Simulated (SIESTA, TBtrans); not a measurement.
# Transport through 1 layer of Cu in W(100), on the host's in-plane sites (relaxed at zero bias, lead layers held), first of a series, part 3 of 3

Aim: the trend of the conductance over a series that starts from 1 layer of Cu in W(100), on the host's in-plane sites (relaxed at zero bias, lead layers held). The current runs along the third cell vector; the first and last atoms are layers of the leads.

SIESTA 5.4.2 and TBtrans 5.4.2; PBE, numerical atomic orbitals (DZP), PseudoDojo norm-conserving files converted to PSML; Green functions with half-infinite leads (the session's first sound run).

So far, conductance (G₀): step 5 (transmission at zero bias, 14 atoms, case layers 1) 0.455. Also open channels of the lead: step 5 1.35.

In doubt: a PseudoDojo file used here is known to give poor structures and forces (steps 5, 7, 8, 9, 10, 11), which bears on pressures, cells, forces and phonons.

## Step 7: T(E) at 0 V, 14 atoms, case layers 2

This step: PBE, numerical atomic orbitals (DZP), PseudoDojo norm-conserving files converted to PSML; Hamiltonian of the periodic cell between leads' self-energies (TBtrans 5.4.2).

File TBT.fdf:

```
TS.Voltage 0 eV
TBT.HS DEV.TSHS
%block TBT.k
  16 0 0 0.0
  0 16 0 0.0
  0 0 1 0.0
%endblock TBT.k
%block TBT.Contour.line
  from -1.02 eV to 1.02 eV
  delta 0.04 eV
  method mid-rule
%endblock TBT.Contour.line
TBT.T.Bulk true
TBT.DOS.Gf true
TBT.T.Eig 0
TBT.Elecs.Eta 0.0001 eV
%include DEV.fdf
```

On the command line:

```bash
> OMP_NUM_THREADS=1 mpirun -n 4 tbtrans TBT.fdf > s1.tbt0.out
```

The log of the run:

```text
[set-up: chosen lines alone; mixer, timer, moment and ruler lines and repeats of a warning are left out throughout]
                           *  WELCOME TO TBtrans  *
reinit: Reading from file TBT.fdf
reinit: System Label: DEV
tbt: Number of transport k-points = 130
tbt: Electronic temperature (reference)             =  300.0000 K
tbt: No applied bias
tbt:           >> Electrodes <<
tbt: >> Left
tbt:   Chemical shift                               =    0.000000 eV
tbt:   Electronic temperature                       =  300.000000 K
[...]
tbt:   Chemical shift                               =    0.000000 eV
tbt:   Electronic temperature                       =  300.000000 K
tbt:   Electrode self-energy imaginary Eta          =  0.1000E-03 eV
ts:              >> TBtrans contour <<
 Left principal cell is perfect!
 Right principal cell is perfect!
Region (6): [A]-device
  [ 5 -- 10 ]
  [ 1 -- 4 ]
  [ 5 -- 8 ]
  [ 11 -- 14 ]
  [ 7 -- 10 ]
Region (3): [TRI] device region
tbt: [memory] sum of electrode and sparse: 8.788 MB
tbt: Estimated file size of DEV.TBT.nc: 6.812 MB
[...]
Currents (ensure entire Fermi function window):
Left -> Right, V [V] / I [A]:  0.00000     V /  0.00000     A
Left -> Right, V [V] / P [W]:  0.00000     V /  0.00000     W
```

It took 71 s on 4 MPI ranks of Arm Neoverse V2, shared host; peak memory 0.21 GiB.

One spin. Table of transmission by energy, zero at the Fermi level:

| energy (eV) | transmission |
| --- | --- |
| -1.000 | 0.673 |
| -0.880 | 0.598 |
| -0.760 | 0.458 |
| -0.680 | 0.418 |
| -0.640 | 0.368 |
| -0.520 | 0.272 |
| -0.400 | 0.314 |
| -0.280 | 0.324 |
| -0.160 | 0.270 |
| -0.040 | 0.302 |
| 0.000 | 0.278 |
| 0.040 | 0.274 |
| 0.080 | 0.305 |
| 0.160 | 0.277 |
| 0.280 | 0.259 |
| 0.400 | 0.293 |
| 0.520 | 0.337 |
| 0.640 | 0.378 |
| 0.760 | 0.330 |
| 0.840 | 0.318 |
| 0.880 | 0.305 |
| 1.000 | 0.351 |

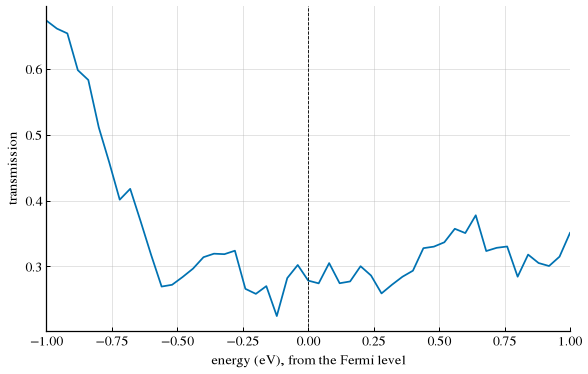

Transmission against energy.

The conductance is 0.284 G0, 0.62 times that of the case layers 1. Per area that is a resistance of 0.00460 Ω µm², or 3.62 fΩ m² once the contact resistance of the lead's 1.338 channels (thermal mean) is taken off.

## Step 8: Transmission at zero bias, 16 atoms, case layers 3

System of this step: 3 layers of Cu in W(100), on the host's in-plane sites as built, then relaxed. The cell holds 16 atoms: 13 W and 3 Cu. Cell: a = 3.180 Å, b = 3.180 Å, c = 24.247 Å, α = 90.0°, β = 90.0°, γ = 90.0°. Regions: left electrode layer, 4 atoms (4 W); scattering region, 8 atoms (5 W and 3 Cu); right electrode layer, 4 atoms (4 W). The structure's axis is c.

Changed here: layers 3. The self-consistent run for this step, of the same form as before, is left out; it ended after 29 cycles.

TBT.fdf is that of step 7.

On the command line:

```bash
> OMP_NUM_THREADS=1 mpirun -n 4 tbtrans TBT.fdf > s2.tbt0.out
```

The log of the run:

```text
[set-up: chosen lines alone; mixer, timer, moment and ruler lines and repeats of a warning are left out throughout]
                           *  WELCOME TO TBtrans  *
reinit: Reading from file TBT.fdf
reinit: System Label: DEV
tbt: Number of transport k-points = 130
tbt: Electronic temperature (reference)             =  300.0000 K
tbt: No applied bias
tbt:           >> Electrodes <<
tbt: >> Left
tbt:   Chemical shift                               =    0.000000 eV
tbt:   Electronic temperature                       =  300.000000 K
[...]
tbt:   Chemical shift                               =    0.000000 eV
tbt:   Electronic temperature                       =  300.000000 K
tbt:   Electrode self-energy imaginary Eta          =  0.1000E-03 eV
ts:              >> TBtrans contour <<
 Left principal cell is perfect!
 Right principal cell is perfect!
Region (8): [A]-device
  [ 5 -- 12 ]
  [ 1 -- 4 ]
  [ 5 -- 8 ]
  [ 13 -- 16 ]
  [ 9 -- 12 ]
Region (2): [TRI] device region
tbt: [memory] sum of electrode and sparse: 9.577 MB
tbt: Estimated file size of DEV.TBT.nc: 7.773 MB
[...]
Currents (ensure entire Fermi function window):
Left -> Right, V [V] / I [A]:  0.00000     V /  0.00000     A
Left -> Right, V [V] / P [W]:  0.00000     V /  0.00000     W
```

Run time: 74 s. Hardware: 4 MPI ranks; peak memory 0.22 GiB.

One spin. Table of transmission by energy, zero at the Fermi level:

```csv
energy (eV),transmission
-1.000,0.509
-0.920,0.508
-0.800,0.493
-0.720,0.470
-0.600,0.425
-0.520,0.390
-0.400,0.282
-0.320,0.262
-0.200,0.245
-0.120,0.259
0.000,0.261
0.040,0.305
0.120,0.239
0.200,0.302
0.320,0.299
0.400,0.276
0.480,0.255
0.600,0.282
0.720,0.248
0.800,0.244
0.880,0.254
1.000,0.274
```

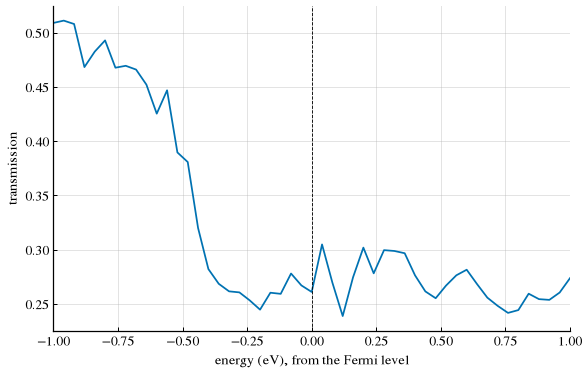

Transmission against energy.

The conductance is 0.274 G0, 0.60 times that of the case layers 1. Per area that is a resistance of 0.00477 Ω µm², or 3.79 fΩ m² once the contact resistance of the lead's 1.338 channels (thermal mean) is taken off.

## Step 9: Transmission at zero bias, 16 atoms, case layers 4

System of this step: 4 layers of Cu in W(100), on the host's in-plane sites as built, then relaxed. The cell holds 16 atoms: 12 W and 4 Cu. Its edges and angles: a = 3.180 Å, b = 3.180 Å, c = 23.849 Å, α = 90.0°, β = 90.0°, γ = 90.0°. Regions: left electrode layer, 4 atoms (4 W); scattering region, 8 atoms (4 W and 4 Cu); right electrode layer, 4 atoms (4 W). The structure's axis is c.

Changed here: layers 4. The self-consistent run for this step, of the same form as before, is left out; it ended after 39 cycles.

TBT.fdf is that of step 8.

On the command line:

```bash
> OMP_NUM_THREADS=1 mpirun -n 4 tbtrans TBT.fdf > s3.tbt0.out
```

The log of the run:

```text
[set-up: chosen lines alone; mixer, timer, moment and ruler lines and repeats of a warning are left out throughout]
                           *  WELCOME TO TBtrans  *
reinit: Reading from file TBT.fdf
reinit: System Label: DEV
tbt: Number of transport k-points = 130
tbt: Electronic temperature (reference)             =  300.0000 K
tbt: No applied bias
tbt:           >> Electrodes <<
tbt: >> Left
tbt:   Chemical shift                               =    0.000000 eV
tbt:   Electronic temperature                       =  300.000000 K
[...]
tbt:   Chemical shift                               =    0.000000 eV
tbt:   Electronic temperature                       =  300.000000 K
tbt:   Electrode self-energy imaginary Eta          =  0.1000E-03 eV
ts:              >> TBtrans contour <<
 Left principal cell is perfect!
 Right principal cell is perfect!
Region (8): [A]-device
  [ 5 -- 12 ]
  [ 1 -- 4 ]
  [ 5 -- 8 ]
  [ 13 -- 16 ]
  [ 9 -- 12 ]
Region (3): [TRI] device region
tbt: [memory] sum of electrode and sparse: 9.332 MB
tbt: Estimated file size of DEV.TBT.nc: 7.773 MB
[...]
Currents (ensure entire Fermi function window):
Left -> Right, V [V] / I [A]:  0.00000     V /  0.00000     A
Left -> Right, V [V] / P [W]:  0.00000     V /  0.00000     W
```

The job ended after 74 s (4 MPI ranks; peak memory 0.22 GiB).

One spin. Transmission against energy, zero at the Fermi level:

```csv
energy (eV),transmission
-1.000,0.454
-0.800,0.405
-0.600,0.373
-0.400,0.296
-0.200,0.204
0.000,0.178
0.200,0.176
0.400,0.164
0.600,0.206
0.800,0.337
1.000,0.383
```

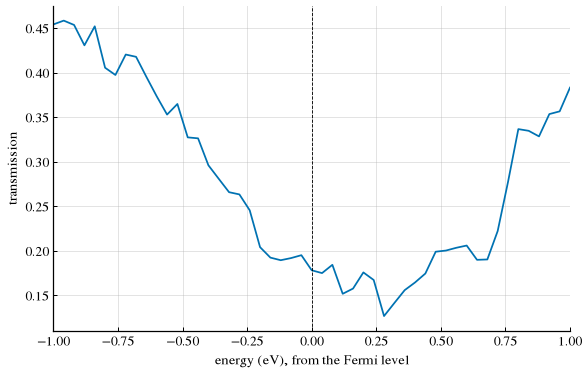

Transmission against energy.

The conductance is 0.182 G0, 0.40 times that of the case layers 1. Per area that is a resistance of 0.00716 Ω µm², or 6.18 fΩ m² once the contact resistance of the lead's 1.338 channels (thermal mean) is taken off.

## Step 10: Transmission at zero bias, 18 atoms, case layers 6

System of this step: 6 layers of Cu in W(100), on the host's in-plane sites as built, then relaxed. The cell holds 18 atoms: 12 W and 6 Cu. Cell: a = 3.180 Å, b = 3.180 Å, c = 26.234 Å, α = 90.0°, β = 90.0°, γ = 90.0°. Regions: left electrode layer, 4 atoms (4 W); scattering region, 10 atoms (4 W and 6 Cu); right electrode layer, 4 atoms (4 W). The structure's axis is c.

Changed here: layers 6. The self-consistent run for this step, of the same form as before, is left out; it ended after 37 cycles.

TBT.fdf is that of step 9.

On the command line:

```bash
> OMP_NUM_THREADS=1 mpirun -n 4 tbtrans TBT.fdf > s4.tbt0.out
```

The log of the run:

```text
[set-up: chosen lines alone; mixer, timer, moment and ruler lines and repeats of a warning are left out throughout]
                           *  WELCOME TO TBtrans  *
reinit: Reading from file TBT.fdf
reinit: System Label: DEV
tbt: Number of transport k-points = 130
tbt: Electronic temperature (reference)             =  300.0000 K
tbt: No applied bias
tbt:           >> Electrodes <<
tbt: >> Left
tbt:   Chemical shift                               =    0.000000 eV
tbt:   Electronic temperature                       =  300.000000 K
[...]
tbt:   Electronic temperature                       =  300.000000 K
tbt:   Electrode self-energy imaginary Eta          =  0.1000E-03 eV
ts:              >> TBtrans contour <<
 Left principal cell is perfect!
 Right principal cell is perfect!
Region (10): [A]-device
  [ 5 -- 14 ]
  [ 1 -- 4 ]
  [ 5 -- 8 ]
  [ 15 -- 18 ]
  [ 11 -- 14 ]
Region (4): [TRI] device region
tbt: [memory] sum of electrode and sparse: 9.936 MB
tbt: Estimated file size of DEV.TBT.nc: 8.734 MB
[...]
Currents (ensure entire Fermi function window):
Left -> Right, V [V] / I [A]:  0.00000     V /  0.00000     A
Left -> Right, V [V] / P [W]:  0.00000     V /  0.00000     W
```

Elapsed: 76 s, on 4 MPI ranks; peak memory 0.23 GiB.

One spin. Transmission against energy, zero at the Fermi level:

| energy (eV) | transmission |
| --- | --- |
| -1.000 | 0.458 |
| -0.880 | 0.407 |
| -0.760 | 0.352 |
| -0.640 | 0.316 |
| -0.520 | 0.267 |
| -0.400 | 0.289 |
| -0.320 | 0.348 |
| -0.280 | 0.300 |
| -0.240 | 0.331 |
| -0.160 | 0.236 |
| -0.040 | 0.227 |
| 0.000 | 0.219 |
| 0.040 | 0.231 |
| 0.080 | 0.246 |
| 0.160 | 0.220 |
| 0.280 | 0.235 |
| 0.360 | 0.276 |
| 0.400 | 0.259 |
| 0.520 | 0.286 |
| 0.600 | 0.337 |
| 0.640 | 0.315 |
| 0.760 | 0.346 |
| 0.880 | 0.383 |
| 1.000 | 0.413 |

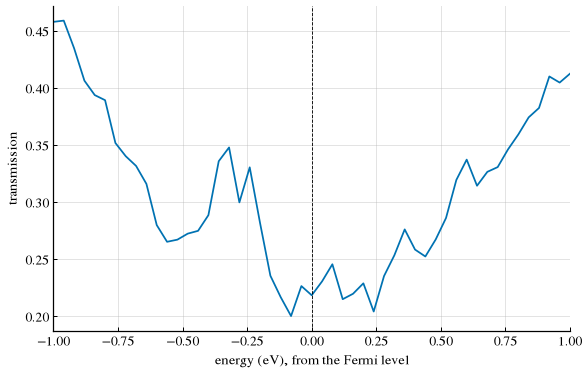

Transmission, plotted against energy.

The conductance is 0.224 G0, 0.49 times that of the case layers 1. Per area that is a resistance of 0.00583 Ω µm², or 4.86 fΩ m² once the contact resistance of the lead's 1.338 channels (thermal mean) is taken off.

## Step 11: T(E) at 0 V, 20 atoms, case layers 8

System of this step: 8 layers of Cu in W(100), on the host's in-plane sites as built, then relaxed. The cell holds 20 atoms: 12 W and 8 Cu. Its edges and angles: a = 3.180 Å, b = 3.180 Å, c = 28.618 Å, α = 90.0°, β = 90.0°, γ = 90.0°. Regions: left electrode layer, 4 atoms (4 W); scattering region, 12 atoms (4 W and 8 Cu); right electrode layer, 4 atoms (4 W). The structure's axis is c.

Changed here: layers 8. The self-consistent run for this step, of the same form as before, is left out; it ended after 74 cycles.

TBT.fdf is that of step 10.

On the command line:

```bash
> OMP_NUM_THREADS=1 mpirun -n 4 tbtrans TBT.fdf > s5.tbt0.out
```

The log of the run:

```text
[set-up: chosen lines alone; mixer, timer, moment and ruler lines and repeats of a warning are left out throughout]
                           *  WELCOME TO TBtrans  *
reinit: Reading from file TBT.fdf
reinit: System Label: DEV
tbt: Number of transport k-points = 130
tbt: Electronic temperature (reference)             =  300.0000 K
tbt: No applied bias
tbt:           >> Electrodes <<
tbt: >> Left
tbt:   Chemical shift                               =    0.000000 eV
tbt:   Electronic temperature                       =  300.000000 K
[...]
tbt:   Electronic temperature                       =  300.000000 K
tbt:   Electrode self-energy imaginary Eta          =  0.1000E-03 eV
ts:              >> TBtrans contour <<
 Left principal cell is perfect!
 Right principal cell is perfect!
Region (12): [A]-device
  [ 5 -- 16 ]
  [ 1 -- 4 ]
  [ 5 -- 8 ]
  [ 17 -- 20 ]
  [ 13 -- 16 ]
Region (3): [TRI] device region
tbt: [memory] sum of electrode and sparse: 10.603 MB
tbt: Estimated file size of DEV.TBT.nc: 9.695 MB
[...]
Currents (ensure entire Fermi function window):
Left -> Right, V [V] / I [A]:  0.00000     V /  0.00000     A
Left -> Right, V [V] / P [W]:  0.00000     V /  0.00000     W
```

It took 78 s on 4 MPI ranks; peak memory 0.25 GiB.

One spin. Table of transmission by energy, zero at the Fermi level:

```csv
energy (eV),transmission
-1.000,0.424
-0.920,0.434
-0.840,0.467
-0.800,0.404
-0.720,0.383
-0.680,0.414
-0.600,0.341
-0.520,0.263
-0.400,0.212
-0.320,0.232
-0.280,0.267
-0.200,0.205
-0.120,0.187
0.000,0.188
0.080,0.271
0.120,0.242
0.200,0.203
0.320,0.201
0.400,0.219
0.480,0.263
0.560,0.313
0.600,0.309
0.720,0.279
0.800,0.374
0.880,0.449
1.000,0.457
```

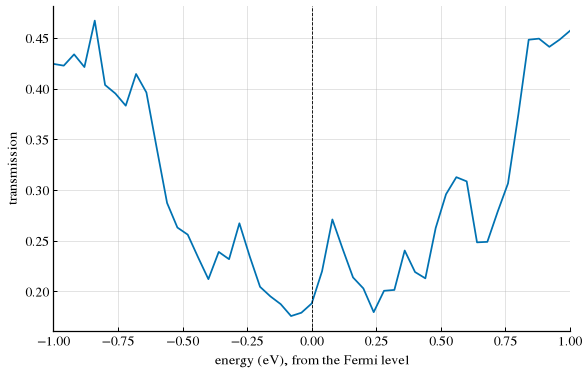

Transmission, plotted against energy.

The conductance is 0.199 G0, 0.44 times that of the case layers 1. Per area that is a resistance of 0.00655 Ω µm², or 5.57 fΩ m² once the contact resistance of the lead's 1.338 channels (thermal mean) is taken off.

## Step 12: Comparing the runs

Results by setting:

| case | conductance (G₀) |
| --- | --- |
| layers 1 | 0.4553 |
| layers 2 | 0.2839 |
| layers 3 | 0.2737 |
| layers 4 | 0.1823 |
| layers 6 | 0.2238 |
| layers 8 | 0.1993 |

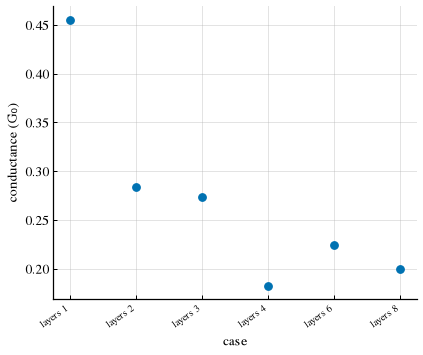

The series as plots.

The runs together. Transmission against energy, zero at the Fermi level:

```
energy (eV)  layers 1  layers 2  layers 3  layers 4  layers 6  layers 8
     -1.000     0.822     0.673     0.509     0.454     0.458     0.424
     -0.800     0.708     0.511     0.493     0.405     0.389     0.404
     -0.600     0.560     0.317     0.425     0.373     0.280     0.341
     -0.400     0.456     0.314     0.282     0.296     0.289     0.212
     -0.280     0.446     0.324     0.261     0.263     0.300     0.267
     -0.200     0.437     0.258     0.245     0.204     0.282     0.205
     -0.040     0.460     0.302     0.267     0.195     0.227     0.179
      0.000     0.459     0.278     0.261     0.178     0.219     0.188
      0.040     0.450     0.274     0.305     0.175     0.231     0.220
      0.200     0.465     0.300     0.302     0.176     0.229     0.203
      0.400     0.500     0.293     0.276     0.164     0.259     0.219
      0.600     0.563     0.351     0.282     0.206     0.337     0.309
      0.640     0.567     0.378     0.268     0.190     0.315     0.248
      0.800     0.697     0.284     0.244     0.337     0.359     0.374
      1.000     0.771     0.351     0.274     0.383     0.413     0.457
```

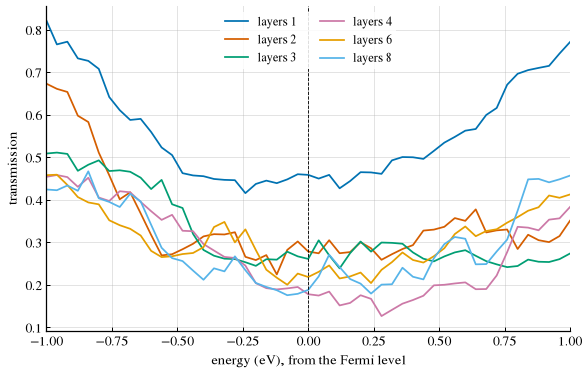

Transmission, plotted against energy.

## Step 13: The series

This step: conductance over a series of junctions (SIESTA post-processed).

The members are gathered to read the trend.

Table of conductance by layers:

```csv
layers,"conductance (G0 = 2e²/h, a cell)"
1.00,0.455
2.00,0.284
3.00,0.274
4.00,0.182
6.00,0.224
8.00,0.199
```

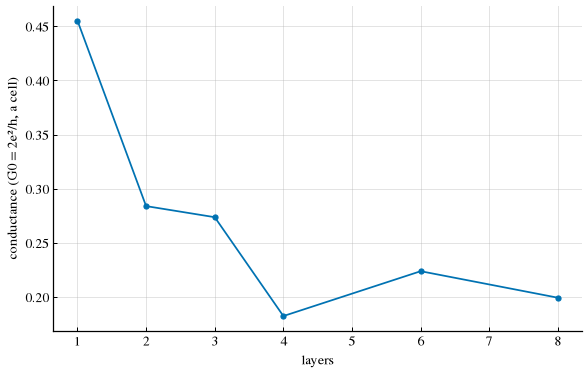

Conductance, plotted against layers.

## Step 14: Outcome

* conductance, layers 1: 0.455 G₀
* conductance, layers 8: 0.199 G₀
* largest force component left on a free atom in the relaxation shown, at its settings: 0.0782 eV/Å

What this shows: The conductance goes from 0.455 to 0.199 G0 as the number of layers goes from 1 to 8, not monotonically: its largest value, 0.455 G0, lies at 1 and its least, 0.182 G0, at 4. In the case layers 1 the junction passes 34 % of what the lead's channels allow. In the case layers 6 T(E) doesn't run one way near the Fermi level; it lies from 0.20 to 0.25 within 0.08 eV. The transverse mesh and the energy step were not refined, so the conductance is not shown to be converged. The join to the bulk electrodes is poor in 1 of the transmission runs shown, as the density of states beside them shows, so differences of a few per cent between cases aren't significant. The film keeps the host's in-plane lattice and layer stacking, a strained phase that need not be stable. On a (100) face fcc and bcc stackings are joined by the ratio c/a, 1 for bcc and 1.41 for fcc; the thickest film has 0.77. Spin-orbit coupling is left out. Of the session's 28 records, 17 are not shown: repeated electrode runs and relaxations, cycles of the same form as earlier ones, some side tests of settings, or summaries that rest on unsound runs.

[Logs are printed without paths, hosts, clocks, repeated set-up lines and the standing remarks that a program may print on its own settings, such as how far it seeks lower states.]

[Hosts, paths, dates, database ids (printed as entryN), source tags and the programs' standing remarks are cut or masked in the printed files.]

[The hand estimate by Mott's formula is printed only where it lies within 25 % of the full integral.]
